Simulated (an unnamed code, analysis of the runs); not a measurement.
# Transmission past a defect: Cr wire of staggered 3-rings, divacancy of Cr and Cr, part 4 of 4

Wanted: the relaxed defect and the transmission past it, beside the channels of the perfect wire.

unnamed code; DFT PBE, plane waves, PAW; relaxation of a wire's period (the session's first sound run).

So far. Step 4 (Relaxing the junction): The largest force component on a free atom ends at 0.041 eV/Å, under the limit of 0.07.  6 atoms of the wire itself, hydrogen apart, moved by over 0.45 Å, up to 1.45 Å. Step 5 (Transmission): The transmission at the computed energy nearest the Fermi level is 1.38, with 6 channels a spin open in the lead. The lead's Hamiltonian steps by 64.3 meV, which the program calls too much for a lead.

### Step 6. Conductance and thermopower from T(E) (continued)

T(E) held rigid; rough near sharp steps of T(E). Table of conductance at 300 K by shift of the leads' level:

| shift of the leads' level (eV) | conductance at 300 K (G₀) |
| --- | --- |
| -1.0 | 1.42 |
| -0.8 | 1.62 |
| -0.6 | 1.57 |
| -0.4 | 1.03 |
| -0.2 | 1.16 |
| 0.0 | 1.40 |
| 0.2 | 1.31 |
| 0.4 | 0.368 |
| 0.6 | 0.746 |
| 0.8 | 2.16 |
| 1.0 | 1.30 |

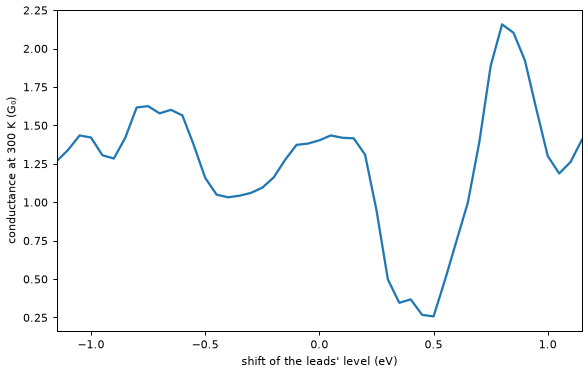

Conductance at 300 K, plotted against shift of the leads' level.

T(E) held rigid; rough near sharp steps of T(E). Thermopower at 300 K against shift of the leads' level:

| shift of the leads' level (eV) | thermopower at 300 K (μV/K) |
| --- | --- |
| -1.0 | 7.20 |
| -0.8 | -9.64 |
| -0.6 | 10.8 |
| -0.4 | 0.369 |
| -0.2 | -11.2 |
| 0.0 | -3.44 |
| 0.2 | 25.4 |
| 0.4 | 15.0 |
| 0.6 | -47.9 |
| 0.8 | -6.56 |
| 1.0 | 23.6 |

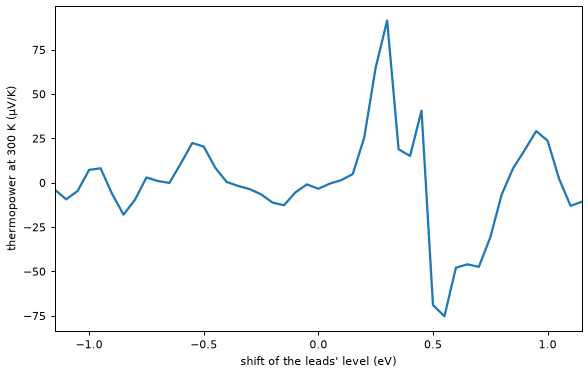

Thermopower at 300 K, plotted against shift of the leads' level.

The two levels move by half the bias each and T(E) is held rigid. Current from the zero-bias T(E) against bias:

| bias (V) | current from the zero-bias T(E) (μA) |
| --- | --- |
| 0.000 | 0 |
| 0.100 | 10.9 |
| 0.200 | 21.8 |
| 0.300 | 32.4 |
| 0.400 | 42.5 |
| 0.500 | 51.3 |
| 0.600 | 58.2 |
| 0.700 | 63.8 |
| 0.800 | 69.2 |
| 0.900 | 74.5 |
| 1.000 | 79.7 |
| 1.100 | 85.9 |
| 1.200 | 94.1 |
| 1.300 | 104 |
| 1.400 | 114 |
| 1.500 | 127 |
| 1.600 | 141 |
| 1.700 | 155 |
| 1.800 | 168 |
| 1.900 | 180 |
| 2.000 | 191 |

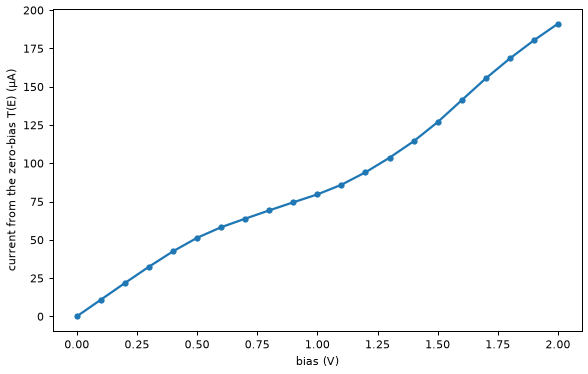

Current from the zero-bias T(E) against bias.

By hand, Mott's formula: S = −(π²k²T/3e) d ln T/dE, and π²k²T/3e = 7.33 μV/K × eV at 300 K. The computed T is 1.33 at -0.050 eV and 1.52 at +0.050 eV, so d ln T/dE ≈ 1.36 per eV and S ≈ -9.98 μV/K, against -3.44 from the integrals.

The thermopower is -3.44 μV/K. The Lorenz ratio is 1.00, where the Wiedemann-Franz law gives 1. Moving the level by up to 0.1 eV either way gives -5.5 to 1.4 μV/K.

### Step 7. The perfect wire

This step: DFT PBE, plane waves, PAW; channels and complex bands of a perfect wire; changed: hamiltonian.pseudopotentials = {"kind": "paw_fr"}, magnetization = {"noncollinear": true, "spin_orbit": true} (unnamed code).

System of this step: Cr wire of staggered 3-rings. The cell holds 6 atoms: 6 Cr. Its edges and angles: a = 9.593 Å, b = 9.219 Å, c = 3.723 Å, α = 90.0°, β = 90.0°, γ = 90.0°. Vacuum lies along a and b. The structure's axis is c.

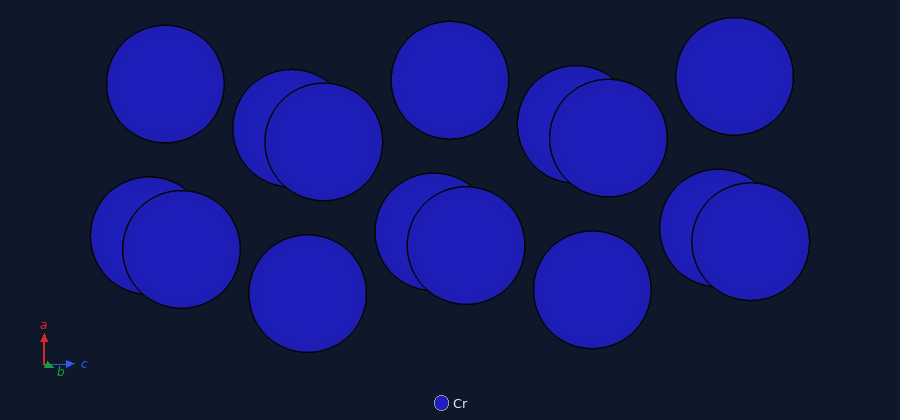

The cell of this step (chromium blue). 1×1×2 cells are drawn. Some periodic images of atoms are drawn too.

The atoms of the run on the perfect lead are kept and the input is varied, to see whether the result depends on it.

Contents of input.yaml:

```yaml
crystal:
  lattice:
    - [9.593, 0.0, 0.0]
    - [0.0, 9.219, 0.0]
    - [0.0, 0.0, 3.723240316]
  atoms:
    - { symbol: Cr, position: [0.428961979, 0.627903348, 0.0] }
    - { symbol: Cr, position: [0.428961979, 0.372075928, 0.0] }
    - { symbol: Cr, position: [0.642356304, 0.499989638, 0.0] }
    - { symbol: Cr, position: [0.357643696, 0.499989638, 0.5] }
    - { symbol: Cr, position: [0.571038021, 0.627903348, 0.5] }
    - { symbol: Cr, position: [0.571038021, 0.372075928, 0.5] }
kpoints:
  mp_grid: { grid: [1, 1, 22] }
scf:
  occupations: { method: fermi_dirac, width: 0.05 }
hamiltonian:
  xc: pbe
  pseudopotentials: { kind: paw_fr }
output:
  transmission:
    e_range: [-1.5, 1.5]
    de: 0.05
    kmesh: [1, 1]
    reduced_basis: true
    leads: [[0, 0]]
basis:
  ecutwfc: "340 eV"
magnetization:
  noncollinear: true
  spin_orbit: true
```

Command:

```sh
$ dft run input.yaml --threads 8 --pin off --max-ram 16384MiB --backend cpu --events-out ev --progress --plain --runs-dir out
```

Output:

```text
Error: inconsistent input (output.transmission.reduced_basis, magnetization.noncollinear): a run with two-component spinors is solved on all plane waves alone: leave reduced_basis out
```

Wall time 0.07 s (8 threads of Arm Neoverse V2, shared host); peak memory 0.082 GiB.

The input was rejected at the start.

The program's message: “Error: inconsistent input (output.transmission.reduced_basis, magnetization.noncollinear): a run with two-component spinors is solved on all plane waves alone: leave reduced_basis out”

### Step 8. What came out

| Property | Result |
| --- | --- |
| conductance, divacancy of Cr and Cr | 1.40 G₀ |
| thermopower, divacancy of Cr and Cr | -3.44 μV/K |

**Reading.** Summed over the computed window, 23 % of the lead's open channels pass the defect; the conductance at 300 K is 1.40 G₀. The energy step of 0.05 eV was too wide for the program's own thermal average, so the values at 300 K come from a linear interpolation of T(E) and are rough where T(E) is steep. Transport is coherent and elastic here: the atoms are frozen, so scattering by vibrations plays no part. In the perfect wire the moments were started parallel, and no opposed start was run. With divacancy of Cr and Cr several atoms of the wire itself moved far in the relaxation, so the changed stretch between the held leads may scatter as well as the defect. The free region is short: held atoms still bear up to 0.7 eV/Å after a relaxation. In 1 run the program finds the step of the lead's Hamiltonian too large, so longer leads may change the transmission. A junction with open d shells ran without spin, and none was tried there; atoms at the junction may want a moment. A cutoff under the files' recommended one was taken to save time; its effect on T(E) was not tested here.

[Logs are printed without paths, hosts, clocks, repeated set-up lines and the standing remarks that a program may print on its own settings, such as how far it seeks lower states.]

[Hosts, paths, dates, database ids (printed as entryN), source tags and the programs' standing remarks are cut or masked in the printed files.]
